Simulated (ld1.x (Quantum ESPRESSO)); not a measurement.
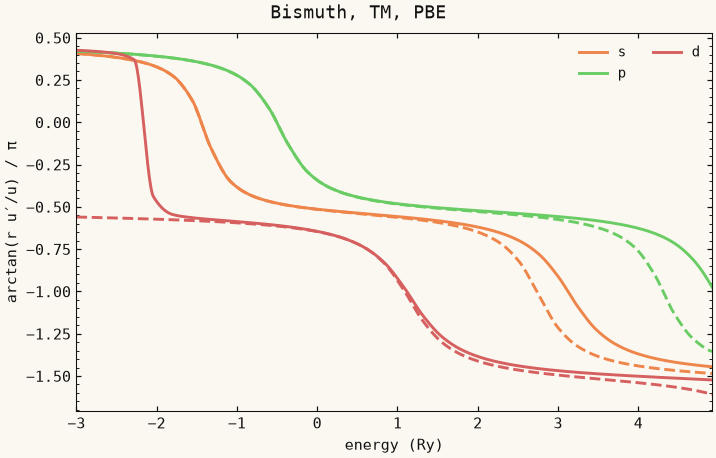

Unwrapped phase arctan(r u′/u) in units of π against energy, all-electron (solid) and pseudo (dashed); the pseudo phase is matched to the all-electron one at the reference energy. Here u = r R(r). A near-vertical step is a level narrower than the spacing of the points behind the curves.

- Element: Bi (Z = 83)
- Generator: ld1.x (Quantum ESPRESSO) 7.5
- Type: norm-conserving Troullier–Martins (Kleinman–Bylander form)
- Functional: PBE
- Relativity: scalar-relativistic
- Frozen core: [Xe] 4f14 5d10
- Valence charge: 5
- Reference configuration: 6s1.5 6p3.5
- Partial waves: 6p (bound): rc 2.55 bohr; 6d channel at 0.5 Ry: rc 2.15 bohr; 6s (bound): rc 1.70 bohr
- Local potential: the s channel
- Core correction: a·sin(br)/r model core inside 0.80 bohr

### What does the plot say about ghosts?

Going away from the reference energies, the phases part by more than π/2 in: d at about -2.2 Ry (below its reference energy, pseudo phase lower, at the 5d core level, which only the all-electron atom has). Such a step is either a state that only one of the two atoms has or an ordinary level shifted in energy. The separate test gives: ghost state below the valence levels: d at -62.4 eV. The bound ghosts lie below the range of the plot.

### Over which energies does the pseudo-atom scatter like the all-electron atom (phases within 0.05 rad)?

s: up to about 1.7 Ry; p: up to about 2.9 Ry; d: between about -1.5 and 1.1 Ry.

Timing: the calculation behind this took 1.2 s (wall time) on one thread (processor not recorded).
